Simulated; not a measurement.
# A series of single points on TiO₂

System: TiO₂ (slab, 3 atoms in the cell).
Method: DFT PBE+D3(BJ), scalar-relativistic, plane waves, PAW, PAW set soft_1, no spin polarisation.

The 7 runs differ only in the geometry, by a strain of the cell at fixed fractional positions. Against run 4, the strain is εxx = η and εyy = η.

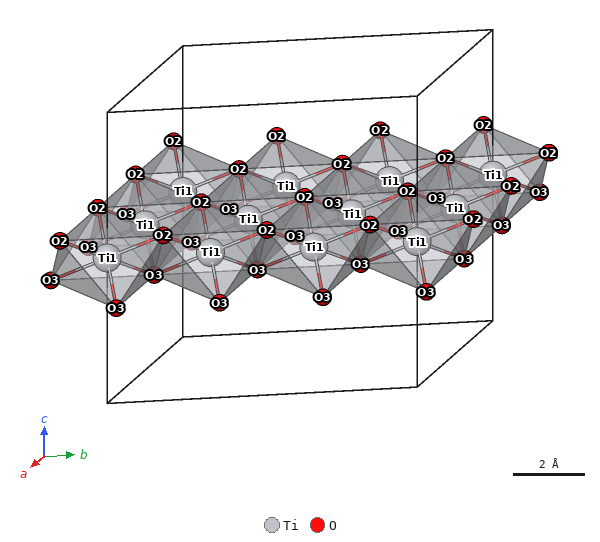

Figure 1. The structure of run 4 (polyhedral view of the 2 × 3 repeat of the cell, with the vacuum cut short, seen slightly off an axis; polyhedra are completed across the faces of the cell; atoms are numbered from 1 in the order of the input).

### Input of run 4
```yaml
crystal:
  lattice:
    - [2.977, 0.0, 0.0]
    - [-1.4885, 2.5781576271, 0.0]
    - [0.0, 0.0, 32.0]
  atoms:
    - { symbol: Ti, position: [0.0, 0.0, 0.5] }
    - { symbol: O, position: [0.3333333333, 0.6666666667, 0.5283125] }
    - { symbol: O, position: [0.6666666667, 0.3333333333, 0.4716875] }
  periodic: [true, true, false]
basis:
  ecutwfc: 420
kpoints:
  mp_grid: { grid: [9, 9, 1] }
hamiltonian:
  xc: pbe
  pseudopotentials: { kind: paw, paw: { folder: soft_1 } }
  dispersion: d3bj
scf:
  occupations: { method: gaussian, width: 0.02 }
output:
  forces: true
  stress: true
  eigenvalues: true
```

Command:
```bash
dft run input.yaml --threads 1 --pin off --max-ram 3072MiB --backend cpu --events-out ev --progress --plain --runs-dir out
```

Lattice vectors (Å) and fractional positions of run 4:
```
   2.977000    0.000000    0.000000
  -1.488500    2.578158    0.000000
   0.000000    0.000000   32.000000
Ti  0.000000  0.000000  0.500000
O   0.333333  0.666667  0.528312
O   0.666667  0.333333  0.471687
```

Run 5 differs from it as follows:
```diff
-    - [2.977, 0.0, 0.0]
-    - [-1.4885, 2.5781576271, 0.0]
+    - [3.026, 0.0, 0.0]
+    - [-1.513, 2.6205928718, 0.0]
```

### Results, with one run withheld

```tsv
run	strain parameter η (%)	free energy per atom, from the lowest run given (meV)	gap on the mesh (eV)
1	−5.0050	194.09	3.29
2	−3.3255	96.11	3.12
3	−1.6795	33.61	2.97
4	0.0000	0.00	2.81
5	1.6460	?	?
6	3.3255	9.54	2.52
7	5.0050	46.66	2.38
```

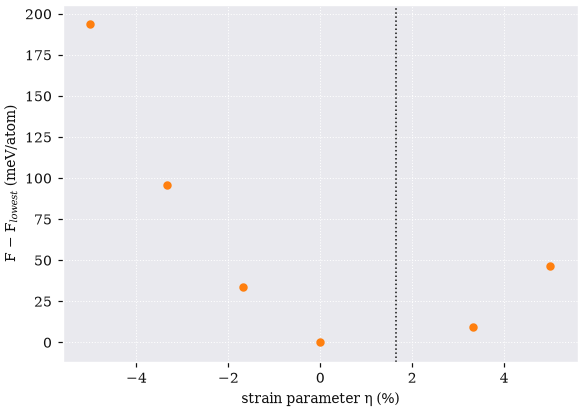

Figure 2. Free energy per atom of the runs given; the dotted line marks run 5.

Fit the runs given and predict run 5.

A cubic polynomial in the coordinate, fitted to the 6 runs given, misses them by at most 0.20 meV per atom. With x = η + 0.2799, it reads F = 3.4729 − 14.392 x + 4.9116 x² − 0.122 x³ (meV per atom). At run 5 it gives −6.90 meV per atom, and the run itself gives −6.86. The fit has its minimum at η = 1.2753 %. The gap on the mesh goes, without turning, from 3.29 eV in run 1 to 2.38 eV in run 7; run 5 has 2.67 eV. These are gaps of this functional on this mesh, which can miss the band edges; they aren't the measured gap.

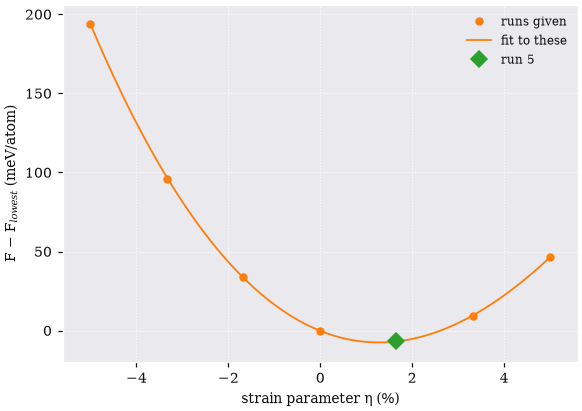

Figure 3. The fit and the withheld run.

### Output, shortened to warnings, some set-up lines, iterations and results (run 5)
```
Basis set: ecut = 420 eV, 4895 PW (Γ), exchange–correlation on 48×48×432 points (8 copies of the dense FFT grid, shifted against one another)
Symmetry: 12 space group operations
k-points: 12 of 81
Initial density: superposition of atomic densities (neutral atoms: chi_scale 0, normalization atom)
[...]
SCF iter   1: F=—  HF=-3643.463451 eV  |F-HF|=—  |Δ(HF+E_count)|=         —  Δρ=8.54e-2  dr2=1.93e1  ethr=3.10e-3  ⟨swp⟩=12.4  Hψ=1630  notcnv=0
SCF iter   2: F=—  HF=-3643.228025 eV  |F-HF|=—  |Δ(HF+E_count)|=   2.35e-1  Δρ=1.48e-1  dr2=5.98e1  ethr=3.10e-3  ⟨swp⟩=5.4  Hψ=788  notcnv=0  recentre
SCF iter   3: F=—  HF=-3639.755788 eV  |F-HF|=—  |Δ(HF+E_count)|=    3.47e0  Δρ=4.09e-2  dr2=4.91e0  ethr=3.10e-3  ⟨swp⟩=5.5  Hψ=733  notcnv=0  defer=2
SCF iter   4: F=—  HF=-3638.683753 eV  |F-HF|=—  |Δ(HF+E_count)|=    1.07e0  Δρ=6.70e-3  dr2=1.28e-1  ethr=3.10e-3  ⟨swp⟩=3.2  Hψ=528  notcnv=0  defer=2
SCF iter   5: F=—  HF=-3638.667489 eV  |F-HF|=—  |Δ(HF+E_count)|=   1.63e-2  Δρ=1.17e-3  dr2=2.81e-3  ethr=5.35e-4  ⟨swp⟩=3.2  Hψ=437  notcnv=0
SCF iter   6: F=—  HF=-3638.668277 eV  |F-HF|=—  |Δ(HF+E_count)|=   7.87e-4  Δρ=9.55e-4  dr2=2.48e-3  ethr=1.17e-5  ⟨swp⟩=3.5  Hψ=526  notcnv=0
SCF iter   7: F=—  HF=-3638.667991 eV  |F-HF|=—  |Δ(HF+E_count)|=   2.85e-4  Δρ=6.31e-4  dr2=1.19e-3  ethr=1.03e-5  ⟨swp⟩=2.4  Hψ=256  notcnv=0
SCF iter   8: F=—  HF=-3638.667831 eV  |F-HF|=—  |Δ(HF+E_count)|=   1.60e-4  Δρ=2.75e-4  dr2=2.26e-4  ethr=4.95e-6  ⟨swp⟩=2.1  Hψ=308  notcnv=0
SCF iter   9: F=—  HF=-3638.667809 eV  |F-HF|=—  |Δ(HF+E_count)|=   2.27e-5  Δρ=6.65e-5  dr2=1.56e-5  ethr=9.40e-7  ⟨swp⟩=2.4  Hψ=312  notcnv=0
SCF iter  10: F=—  HF=-3638.667868 eV  |F-HF|=—  |Δ(HF+E_count)|=   5.90e-5  Δρ=2.34e-5  dr2=1.13e-6  ethr=6.50e-8  ⟨swp⟩=2.3  Hψ=288  notcnv=0
SCF iter  11: F=-3638.667867 eV  HF=-3638.667868 eV  |F-HF|=5.19e-8  |Δ(HF+E_count)|=   9.57e-8  Δρ=5.41e-6  dr2=6.38e-8  ethr=4.17e-10  ⟨swp⟩=8.8  Hψ=1578  notcnv=0
SCF 1 converged in 11 iterations: F = -3638.667867 eV  dr2 = 6.38e-8
SCF converged after 11 iterations
Free energy (F): -3638.667867 eV
Harris-Foulkes:  -3638.667868 eV  (|F-HF|=5.19e-8)
Internal energy: -3638.667867 eV  (E = F + TS)
E sigma→0 (E₀):  -3638.667867 eV
Fermi energy:    -6.700940 eV
--- Per-component energies (eV) ---
  E_band       = -593.146592
  E_kinetic    = 615.720838
  E_local      = -48170.986837  (includes V_loc(G=0)·N_el)
  E_nonlocal   = 161.582154
  E_hartree    = 23692.890671
  E_xc         = -260.157143
  E_vxc        = -329.202382  (∫ρ·V_xc dr)
  E_paw        = -1364.791544  (= ΣΔE_a)
  E_vpaw       = -256.048607  (= ΣTr[D̂ρ^β])
  E_aug_tail   = 0.001482  (compensation charges beyond the density's cutoff)
  E_ewald      = 21687.465704
  E_disp       = -0.393191  (pairwise vdW)
  E_smearing   = -0.000000  (= −TS)
  E_closure    = 0.000000  (closes the sum)
  Σ components = -3638.667867   (vs F -3638.667867, Δ=0.00e0)
--- Forces (eV/Å), atoms counted from 1 ---
  atom   1  Ti     0.00000000    -0.00000000     0.00000000
  atom   2  O      0.00000000    -0.00000000     0.83055555
  atom   3  O      0.00000000     0.00000000    -0.83055555
  max |Σ_I F_I| component: 9.25e-18 eV/Å
--- 2D stress c σ (N/m, compression-positive) ---
       -0.935252       0.000000       0.000000
        0.000000      -0.935252       0.000000
        0.000000       0.000000       0.000000
  P = ½ c Tr σ = -0.9353 N/m
```

Run times: 7 timed runs behind this (PBE+D3(BJ) single point; inputs of 3 atoms) took 2.1 to 2.7 s of wall time each (median 2.5 s), on one thread of Intel Xeon 6975P-C (Granite Rapids). The hosts were shared with other jobs. The program was a development build.
